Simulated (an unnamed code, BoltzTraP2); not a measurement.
# Band extrema and thermoelectric coefficients of Mg3AsP (invented, antiperovskite type)

Wanted: the gap, valleys, effective masses and constant-relaxation-time transport of Mg3AsP (invented, antiperovskite type).

Calculated with the unnamed code; DFT PBE, scalar-relativistic, plane waves, PAW.

## Step 1: Set-up

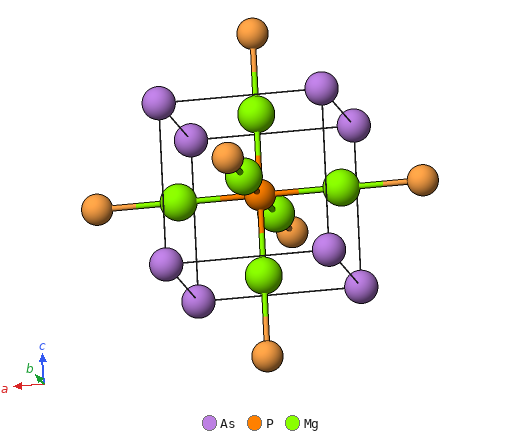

The starting structure, seen from a free direction (arsenic purple, phosphorus orange, magnesium green). Some periodic images of atoms are drawn too.

## Step 2: A first look on a coarse mesh

A cheap first run: it tells metal from semiconductor and sets the mesh and the occupations of what follows.

input.yaml

```yaml
crystal:
  lattice:
    - [5.1352, 0.0, 0.0]
    - [0.0, 5.1352, 0.0]
    - [0.0, 0.0, 5.1352]
  atoms:
    - { symbol: As, position: [0.0, 0.0, 0.0] }
    - { symbol: P, position: [0.5, 0.5, 0.5] }
    - { symbol: Mg, position: [0.5, 0.5, 0.0] }
    - { symbol: Mg, position: [0.5, 0.0, 0.5] }
    - { symbol: Mg, position: [0.0, 0.5, 0.5] }
kpoints:
  mp_grid: { grid: [4, 4, 4] }
hamiltonian:
  xc: pbe
scf:
  occupations: { method: gaussian, width: 0.1 }
output:
  forces: true
  stress: true
  eigenvalues: true
```

Started as:

```console
$ dft run input.yaml --threads 4 --pin off --max-ram 9216MiB --backend cpu --events-out ev --progress --plain --runs-dir out
```

Numbers of over 12 decimals in the logs are rounded to 6 here.

Log:

```text
Engine: dft, aarch64-unknown-linux-gnu
Pseudopotentials: kind: paw
Pseudopotential: As, paw, valence charge 15, recommended cutoff 420 eV (normal), As.paw
Pseudopotential: P, paw, valence charge 5, recommended cutoff 420 eV (normal), P.paw
Pseudopotential: Mg, paw, valence charge 10, recommended cutoff 420 eV (normal), Mg.paw
Functional definition: PBE
  parameter kappa = 0.804
  parameter beta = 0.066725
  exchange = pbe_x(kappa = kappa, mu = beta*pi^2/3)
  correlation = pbe_c(beta = beta)
Crystal: 5 atoms, lattice volume = 135.417 Å³
Basis set: ecut = 420 eV, 2601 PW (Γ), exchange–correlation on 72×72×72 points (8 copies of the dense FFT grid, shifted against one another)
Bands: 30, of which v1, the nominal top of the filled ones, is band 25 counted from 1 (24 counted from 0)
Symmetry: 48 space group operations
Space group: Pm-3m (ITA 221), of the structure as read, at distance tolerance 5.1e-5 Å
k-points: 10 of 64
Non-local potential: As, projectors of the file, l = 0: 2, l = 1: 2, l = 2: 3, l = 3: 1
Non-local potential: P, projectors of the file, l = 0: 2, l = 1: 2, l = 2: 2
Non-local potential: Mg, projectors of the file, l = 0: 3, l = 1: 2, l = 2: 1
PAW form: soft (Blöchl's): semilocal exchange-correlation on the pseudo side does not see the compensation charge
PAW one-centre angular grid: As, 590 points (default); XC on 64 Gauss nodes
PAW one-centre angular grid: P, 110 points (default); XC on 64 Gauss nodes
PAW one-centre angular grid: Mg, 110 points (default); XC on 64 Gauss nodes
Initial density: superposition of atomic densities (neutral atoms: chi_scale 0, normalization atom), corrected by the library's trained network
Initial wavefunctions: pseudopotential atomic-orbital guess
Functional: x = pbe(κ = 0.804, μ = 0.219515), c = pbe(β = 0.066725)
SCF iter   1: F=—  HF=-11384.019614 eV  |F-HF|=—  |Δ(HF+E_count)|=         —  Δρ=3.95e-3  dr2=9.40e-2  ethr=1.77e-3  ⟨swp⟩=6.9  Hψ=1423  notcnv=0
preconditioner: auto → Resta (q_TF=auto, 2.311 Å⁻¹)  ε∞=4.7  [insulator: Δε(μ)=0.369 eV  Ē_g=6.667 eV  σ=0.100 eV  W_gap=0.68  n_scr=26 (ndim 8)  ℏωp=12.8 eV  f_vac=0.000  D(μ)=0.51/eV (n_scr^D=0)  ε∞_Penn≈4.7]
SCF iter   2: F=—  HF=-11383.999685 eV  |F-HF|=—  |Δ(HF+E_count)|=   1.99e-2  Δρ=1.07e-3  dr2=5.05e-3  ethr=1.88e-4  ⟨swp⟩=1.9  Hψ=417  notcnv=0  defer=3
SCF iter   3: F=—  HF=-11383.998299 eV  |F-HF|=—  |Δ(HF+E_count)|=   1.39e-3  Δρ=6.42e-4  dr2=9.28e-4  ethr=1.01e-5  ⟨swp⟩=2.0  Hψ=423  notcnv=0  defer=3
SCF iter   4: F=—  HF=-11383.998185 eV  |F-HF|=—  |Δ(HF+E_count)|=   1.14e-4  Δρ=3.07e-4  dr2=1.79e-4  ethr=1.86e-6  ⟨swp⟩=2.0  Hψ=329  notcnv=0  defer=3
SCF iter   5: F=—  HF=-11383.998174 eV  |F-HF|=—  |Δ(HF+E_count)|=   1.06e-5  Δρ=5.57e-5  dr2=4.11e-6  ethr=3.58e-7  ⟨swp⟩=2.0  Hψ=369  notcnv=0  defer=3
SCF iter   6: F=—  HF=-11383.998281 eV  |F-HF|=—  |Δ(HF+E_count)|=   1.07e-4  Δρ=1.34e-5  dr2=1.93e-7  ethr=8.22e-9  ⟨swp⟩=2.0  Hψ=464  notcnv=0  defer=3
SCF iter   7: F=-11383.998281 eV  HF=-11383.998281 eV  |F-HF|=2.98e-9  |Δ(HF+E_count)|=   1.08e-7  Δρ=2.02e-6  dr2=7.15e-9  ethr=2.00e-10  ⟨swp⟩=9.6  Hψ=1407  notcnv=0
SCF 1 converged in 7 iterations: F = -11383.998281 eV  dr2 = 7.15e-9
  greatest PAW one-centre occupation: 1.000 electrons in one spin orbital (limit 2), on the Mg atom at site 4 (counted from 0), in its partial waves of l = 0
SCF converged after 7 iterations
Free energy (F): -11383.998281 eV
Harris-Foulkes:  -11383.998281 eV  (|F-HF|=2.98e-9)
Internal energy: -11383.995446 eV  (E = F + TS)
E sigma→0 (E₀):  -11383.996864 eV
Entropy (-TS):   -0.002835 eV (-0.567 meV/atom)
Fermi energy:    4.702408 eV
--- Per-component energies (eV) ---
  E_band       = -1425.391759
  E_kinetic    = 391.449952
  E_local      = -7236.123718  (includes V_loc(G=0)·N_el)
  E_nonlocal   = -350.657447
  E_hartree    = 2940.057591
  E_xc         = -222.735369
  E_vxc        = -245.601920  (∫ρ·V_xc dr)
  E_paw        = -3283.970329  (= ΣΔE_a)
  E_vpaw       = 135.423482  (= ΣTr[D̂ρ^β])
  E_aug_tail   = 0.000008  (compensation charges beyond the density's cutoff)
  E_ewald      = -3622.016135
  E_smearing   = -0.002835  (= −TS)
  E_closure    = 0.000000  (closes the sum)
  Σ components = -11383.998281   (vs F -11383.998281, Δ=0.00e0)
--- Forces (eV/Å), atoms counted from 1 ---
  atom   1  As    -0.00000000    -0.00000000     0.00000000
  atom   2  P      0.00000000    -0.00000000     0.00000000
  atom   3  Mg     0.00000000    -0.00000000     0.00000000
  atom   4  Mg     0.00000000    -0.00000000     0.00000000
  atom   5  Mg     0.00000000     0.00000000     0.00000000
  max |Σ_I F_I| component: 1.53e-28 eV/Å
--- Stress (GPa, compression-positive) ---
       -7.074392      -0.000000       0.000000
        0.000000      -7.074392       0.000000
        0.000000       0.000000      -7.074392
  P = ⅓ Tr σ = -7.0744 GPa (-70.744 kbar)
--- Band table (eV; the first three rows and the last of 10) ---
  k-point 0: bands = [... 21 lower, 1.3388, 4.1751, 4.6664, 4.6664, 4.6664, 4.8902, 4.8902, 9.1410, ... 1 higher]
  k-point 1: bands = [... 21 lower, 1.4601, 2.9343, 4.4107, 4.4107, 5.1865, 5.8981, 6.5095, 8.2634, ... 1 higher]
  k-point 2: bands = [... 21 lower, 1.6033, 2.3185, 4.1213, 4.1213, 5.7007, 7.1078, 7.2665, 7.8767, ... 1 higher]
  k-point 9: bands = [... 21 lower, 0.5704, 2.7082, 2.7082, 2.7082, 8.2372, 8.2372, 8.2372, 8.8265, ... 1 higher]
```

The job ended after 0.65 s (4 threads of Arm Neoverse V2, shared host; peak memory 0.4 GiB).

The column dr2 measures how far the density is from self-consistency, as an energy; F and HF (Harris–Foulkes) agree once it is small.

This step gave:

- free energy: -11383.9983 eV
- energy at zero smearing: -11383.9969 eV
- smearing term TS: 0.002835 eV
- pressure: -7.074 GPa
- energy per atom: -2276.7994 eV
- volume per atom: 27.08 Å³
- gap on the ground-state mesh: 0 eV

The cell starts stretched (-7.1 GPa), and the mesh shows no gap.

## Step 3: Relaxation, smearing width 0.1 eV

Band edges move by tens of meV for each per cent of volume, so cell and ions are relaxed before anything is read from the bands.

input.yaml: that of step 2 with these lines changed.

```diff
@@ -12,3 +12,3 @@
 kpoints:
-  mp_grid: { grid: [4, 4, 4] }
+  mp_grid: { grid: [8, 8, 8] }
 hamiltonian:
@@ -21 +21,6 @@
   eigenvalues: true
+relax:
+  adjacent_minimum: "off"
+  f_tol: 0.005
+  max_steps: 80
+  cell: { stress_tol: 0.05 }
```

Log:

```text
[...]
Crystal: 5 atoms, lattice volume = 135.417 Å³
Basis set: ecut = 420 eV, 2601 PW (Γ), exchange–correlation on 72×72×72 points (8 copies of the dense FFT grid, shifted against one another)
Bands: 30, of which v1, the nominal top of the filled ones, is band 25 counted from 1 (24 counted from 0)
Symmetry: 48 space group operations
[...]
k-points: 35 of 512
[...]
SCF iter   1: F=—  HF=-11384.047196 eV  |F-HF|=—  |Δ(HF+E_count)|=         —  Δρ=3.50e-3  dr2=7.46e-2  ethr=1.77e-3  ⟨swp⟩=6.7  Hψ=5004  notcnv=0
[...]
SCF iter   7: F=-11384.030836 eV  HF=-11384.030836 eV  |F-HF|=3.71e-9  |Δ(HF+E_count)|=   8.44e-8  Δρ=2.05e-6  dr2=8.55e-9  ethr=2.00e-10  ⟨swp⟩=9.7  Hψ=4748  notcnv=0
SCF 1 converged in 7 iterations: F = -11384.030836 eV  dr2 = 8.55e-9
[...]
relax step   1: F+E_penalty+E_count = -11384.03083602 eV  Δ(F+E_penalty+E_count) = +0.000e0 eV  max|allowed force component| = 3.863e-29 eV/Å  Δτ_max = 0.0000 Å  P = -7.102 GPa  Ω = 135.417 Å³  (7 SCF iters, dr2 threshold 1.00e-7 eV, accepted)
Crystal: 5 atoms, lattice volume = 116.562 Å³
Basis set: ecut = 420 eV, 2301 PW (Γ), exchange–correlation on 72×72×72 points (8 copies of the dense FFT grid, shifted against one another)
[...]
iter 1 solved again at ethr=3.73e-4 eV; its pass at ethr=3.10e-3 eV (dr2=1.87e-1 eV) is discarded
[...]
SCF iter   7: F=-11384.635998 eV  HF=-11384.635998 eV  |F-HF|=9.73e-8  |Δ(HF+E_count)|=   1.06e-6  Δρ=1.70e-5  dr2=4.22e-7  ethr=1.00e-9  ⟨swp⟩=9.7  Hψ=5102  notcnv=0
SCF 2 converged in 7 iterations: F = -11384.635998 eV  dr2 = 4.22e-7
[...]
relax step   2: F+E_penalty+E_count = -11384.63599756 eV  Δ(F+E_penalty+E_count) = -6.052e-1 eV  max|allowed force component| = 9.565e-30 eV/Å  Δτ_max = 0.0000 Å  P = -2.502 GPa  Ω = 116.562 Å³  energy of the carried Pulay correction = +9.692e-4 eV  (7 SCF iters, dr2 threshold 5.00e-7 eV, accepted)
Crystal: 5 atoms, lattice volume = 108.373 Å³
Basis set: ecut = 420 eV, 2103 PW (Γ), exchange–correlation on 72×72×72 points (8 copies of the dense FFT grid, shifted against one another)
[...]
SCF iter   6: F=-11384.677085 eV  HF=-11384.677085 eV  |F-HF|=2.51e-8  |Δ(HF+E_count)|=   1.09e-6  Δρ=8.96e-6  dr2=1.01e-7  ethr=1.00e-9  ⟨swp⟩=7.9  Hψ=5172  notcnv=0
SCF 3 converged in 6 iterations: F = -11384.677085 eV  dr2 = 1.01e-7
relax step   3: F+E_penalty+E_count = -11384.67708519 eV  Δ(F+E_penalty+E_count) = -4.109e-2 eV  max|allowed force component| = 2.740e-29 eV/Å  Δτ_max = 0.0000 Å  P = +1.144 GPa  Ω = 108.373 Å³  energy of the carried Pulay correction = +1.437e-3 eV  (6 SCF iters, dr2 threshold 5.00e-7 eV, accepted)
[...]
relax step   4: F+E_penalty+E_count = -11384.68482631 eV  Δ(F+E_penalty+E_count) = -7.741e-3 eV  max|allowed force component| = 1.261e-29 eV/Å  Δτ_max = 0.0000 Å  P = -0.055 GPa  Ω = 110.738 Å³  energy of the carried Pulay correction = +1.299e-3 eV  (5 SCF iters, dr2 threshold 5.00e-7 eV, accepted)
[...]
relax step   5: F+E_penalty+E_count = -11384.68485241 eV  Δ(F+E_penalty+E_count) = -2.610e-5 eV  max|allowed force component| = 4.692e-29 eV/Å  Δτ_max = 0.0000 Å  P = -0.002 GPa  Ω = 110.627 Å³  energy of the carried Pulay correction = +1.305e-3 eV  (5 SCF iters, dr2 threshold 7.61e-9 eV, accepted)
[...]
SCF iter   6: F=-11384.683906 eV  HF=-11384.683906 eV  |F-HF|=5.46e-12  |Δ(HF+E_count)|=  5.09e-11  Δρ=6.03e-8  dr2=4.10e-12  ethr=1.00e-12  ⟨swp⟩=6.7  Hψ=4223  notcnv=0
SCF 6 converged in 6 iterations: F = -11384.683906 eV  dr2 = 4.10e-12
relax step   6: F+E_penalty+E_count = -11384.68390631 eV  Δ(F+E_penalty+E_count) = +9.461e-4 eV  max|allowed force component| = 4.210e-29 eV/Å  Δτ_max = 0.0000 Å  P = -0.005 GPa  Ω = 110.627 Å³  stress off target by 4.84e-3 GPa  SCF on the basis re-selected at this cell (its energy is not comparable with the rows above)  (6 SCF iters)
basis re-selected at this cell: Δ(F+E_penalty+E_count) = +9.461e-4 eV, ΔP = -0.003 GPa vs the last step (what re-selecting the basis moved, of the pressure what is left beyond the Pulay correction that the steps carried, after the strain that the cell walked since its last selection, with what the two solves' SCF thresholds leave and, on support functions, any second-order correction that the steps lacked; it is no m [...]
SCF converged after 6 iterations
Free energy (F): -11384.683906 eV
[...]
Internal energy: -11384.683890 eV  (E = F + TS)
E sigma→0 (E₀):  -11384.683898 eV
Entropy (-TS):   -0.000016 eV (-0.003 meV/atom)
Fermi energy:    6.606831 eV
[...]
--- Stress (GPa, compression-positive) ---
       -0.004843       0.000000       0.000000
        0.000000      -0.004843       0.000000
        0.000000       0.000000      -0.004843
  P = ⅓ Tr σ = -0.0048 GPa (-0.048 kbar)
--- Band table (eV; the first three rows and the last of 35) ---
  k-point 0: bands = [... 21 lower, 2.6729, 6.4144, 6.4144, 6.4144, 6.7747, 6.8391, 6.8391, 10.8830, ... 1 higher]
  k-point 1: bands = [... 21 lower, 2.7184, 5.5214, 6.3002, 6.3002, 6.9364, 7.2286, 7.7690, 10.6820, ... 1 higher]
  k-point 2: bands = [... 21 lower, 2.8387, 4.6302, 6.0128, 6.0128, 7.2249, 8.1849, 8.9481, 10.4149, ... 1 higher]
  k-point 34: bands = [... 21 lower, 1.8956, 3.8695, 3.8695, 3.8695, 10.7772, 10.7772, 10.7772, 11.3689, ... 1 higher]
--- Relaxed structure (5 steps of the walk, 5 accepted, 1 SCFs on fresh bases) ---
  F+E_penalty+E_count = -11384.68390631 eV   max|allowed force component| = 4.210e-29 eV/Å   (the final SCF, on the basis selected at the relaxed cell)
  cell:  # Å, volume = 110.6273 Å³
    - [4.800511, 0, 0]
    - [0, 4.800511, 0]
    - [0, 0, 4.800511]
  atoms:
    - { symbol: As, position: [0, 0, 0] }
    - { symbol: P, position: [0.500000, 0.500000, 0.500000] }
    - { symbol: Mg, position: [0.500000, 0.500000, 0] }
    - { symbol: Mg, position: [0.500000, 0, 0.500000] }
    - { symbol: Mg, position: [0, 0.500000, 0.500000] }
```

The job ended after 10 s (4 threads; peak memory 0.49 GiB).

The steps of the relaxation:

```tsv
step	energy less that of the first step (eV)	largest force component (eV/Å)	pressure (GPa)	volume (Å³)
1	0.0000	0.0000	-7.10	135.42
2	-0.6052	0.0000	-2.50	116.56
3	-0.6462	0.0000	1.14	108.37
4	-0.6540	0.0000	-0.06	110.74
5	-0.6540	0.0000	0.00	110.63
6*	-0.6531	0.0000	0.00	110.63
```

Relaxation steps marked * repeat the geometry before them on a plane-wave basis chosen anew for their cell, so energy and pressure can jump there.

Forces are held to the 48 operations that the run works with; a distortion that breaks them can't arise in this run.

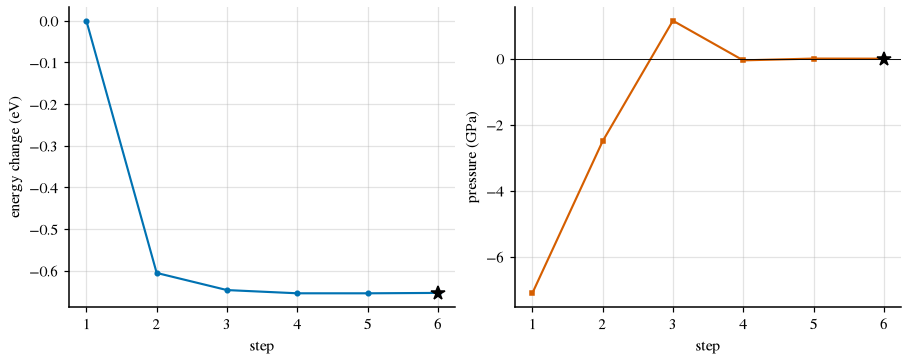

Energy and pressure along the relaxation. Stars mark steps on a basis chosen anew.

```tsv
conventional cell, symmetrised	before	after	change
a (Å)	5.135	4.801	-6.5 %
b (Å)	5.135	4.801	-6.5 %
c (Å)	5.135	4.801	-6.5 %
volume (Å³/atom)	27.08	22.13	-18.3 %
```

This step gave:

```
free energy                         : -11384.6839 eV
pressure                            : -0.004843 GPa
energy per atom                     : -2276.9368 eV
volume per atom                     : 22.13 Å³
VBM k                               : 0, 0, 0
CBM k                               : 0, 0, 0
gap on the ground-state mesh        : 0.3604 eV
direct gap on the ground-state mesh : 0.3604 eV
```

The relaxation ends with a pressure of 0.00 GPa.

## Step 4: Relaxing the structure, smearing width 0.02 eV

This relaxation starts from the cell in which the run before ended, with a plane-wave basis chosen for that cell.

input.yaml, the sections that differ from step 3:

```yaml
crystal:
  lattice:
    - [4.8005113506, 0.0, 0.0]
    - [0.0, 4.8005113506, 0.0]
    - [0.0, 0.0, 4.8005113506]
  atoms:
    - { symbol: As, position: [0.0, 0.0, 0.0] }
    - { symbol: P, position: [0.5, 0.5, 0.5] }
    - { symbol: Mg, position: [0.5, 0.5, 0.0] }
    - { symbol: Mg, position: [0.5, 0.0, 0.5] }
    - { symbol: Mg, position: [0.0, 0.5, 0.5] }
scf:
  occupations: { method: gaussian, width: 0.02 }
# kpoints, hamiltonian, output, relax: as in step 3
```

Log:

```text
[...]
Crystal: 5 atoms, lattice volume = 110.627 Å³
Basis set: ecut = 420 eV, 2109 PW (Γ), exchange–correlation on 72×72×72 points (8 copies of the dense FFT grid, shifted against one another)
Bands: 30, of which v1, the nominal top of the filled ones, is band 25 counted from 1 (24 counted from 0)
Symmetry: 48 space group operations
[...]
k-points: 35 of 512
[...]
--- Relaxed structure (1 steps of the walk, 1 accepted, 1 SCFs on fresh bases) ---
[...]
cell:  # Å, volume = 110.6273 Å³
    - [4.8005113506, 0.0, 0.0]
    - [0.0, 4.8005113506, 0.0]
    - [0.0, 0.0, 4.8005113506]
  atoms:
    - { symbol: As, position: [0.0, 0.0, 0.0] }
    - { symbol: P, position: [0.5, 0.5, 0.5] }
    - { symbol: Mg, position: [0.5, 0.5, 0.0] }
    - { symbol: Mg, position: [0.5, 0.0, 0.5] }
    - { symbol: Mg, position: [0.0, 0.5, 0.5] }
[key lines of the parts left out:]
SCF converged after 5 iterations
Free energy (F): -11384.683905 eV
Fermi energy:    6.595158 eV
P = ⅓ Tr σ = -0.0051 GPa (-0.051 kbar)
```

It took 3.3 s on 4 threads; peak memory 0.46 GiB.

Little changed from the start: no atom moved by 0.005 Å and no cell edge by 0.1 %.

Numbers from this step:

| Item | Value |
| --- | --- |
| pressure | -0.005081 GPa |

## Step 5: Tighter thresholds

The runs that follow take small differences, which need a base closer to rest than an ordinary relaxation gives.

input.yaml: that of step 4 with these lines changed.

```diff
@@ -16,3 +16,3 @@
 scf:
-  occupations: { method: gaussian, width: 0.02 }
+  occupations: { method: fixed }
 output:
@@ -23,4 +23,4 @@
   adjacent_minimum: "off"
-  f_tol: 0.005
-  max_steps: 80
-  cell: { stress_tol: 0.05 }
+  f_tol: 0.001
+  max_steps: 60
+  cell: { stress_tol: 0.01 }
```

Log:

```text
[...]
Crystal: 5 atoms, lattice volume = 110.627 Å³
Basis set: ecut = 420 eV, 2109 PW (Γ), exchange–correlation on 72×72×72 points (8 copies of the dense FFT grid, shifted against one another)
Bands: 30, of which v1, the nominal top of the filled ones, is band 25 counted from 1 (24 counted from 0)
Symmetry: 48 space group operations
[...]
k-points: 35 of 512
[...]
--- Relaxed structure (1 steps of the walk, 1 accepted, 1 SCFs on fresh bases) ---
[...]
cell:  # Å, volume = 110.6273 Å³
    - [4.8005113506, 0.0, 0.0]
    - [0.0, 4.8005113506, 0.0]
    - [0.0, 0.0, 4.8005113506]
  atoms:
    - { symbol: As, position: [0.0, 0.0, 0.0] }
    - { symbol: P, position: [0.5, 0.5, 0.5] }
    - { symbol: Mg, position: [0.5, 0.5, 0.0] }
    - { symbol: Mg, position: [0.5, 0.0, 0.5] }
    - { symbol: Mg, position: [0.0, 0.5, 0.5] }
[key lines of the parts left out:]
SCF converged after 6 iterations
Free energy (F): -11384.683905 eV
Fermi energy:    6.414373 eV
P = ⅓ Tr σ = -0.0051 GPa (-0.051 kbar)
```

Elapsed: 3.4 s, on 4 threads; peak memory 0.46 GiB.

Little changed from the start: no atom moved by 0.005 Å and no cell edge by 0.1 %.

This step gave:

| Property | Result |
| --- | --- |
| pressure | -0.005083 GPa |

[end of part 1 of 3]

[Launcher and loader lines and one remark on files are left out of these logs.]

[Logs are printed without paths, hosts, clocks, repeated set-up lines and the standing remarks that a program may print on its own settings, such as how far it seeks lower states.]

[Hosts, paths, dates, database ids (printed as entryN), source tags and the programs' standing remarks are cut or masked in the printed files.]
